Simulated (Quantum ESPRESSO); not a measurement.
# Band gap under strain: 1T-PdS₂ monolayer

Runs of 1T-PdS₂ monolayer, by PBE in Quantum ESPRESSO; each point is a run of its own.

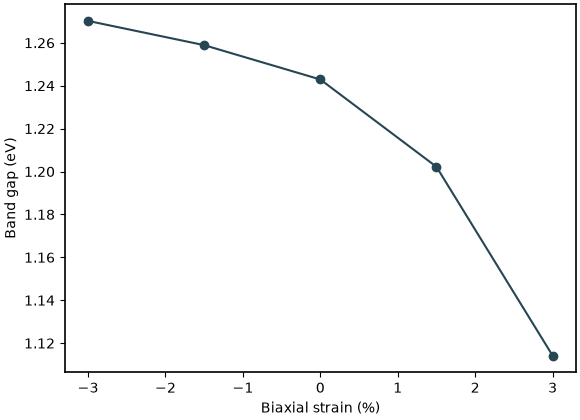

The gap is 1.24 eV in the starting cell, from which the strain counts, 1.27 eV at −3 % and 1.11 eV at +3 %. The gaps are taken between the mesh's k-points, so a finer mesh can make them a little smaller.

Values given without a source come from calculations.

Measured cost: 5.1 min on 2 MPI ranks of Arm Neoverse V2, shared host (Quantum ESPRESSO, whole script of 5 runs, PBE, PdS2, k-mesh 12×12×1, cutoff 40 Ry).

[This study's Quantum ESPRESSO runs used version 7.5.]
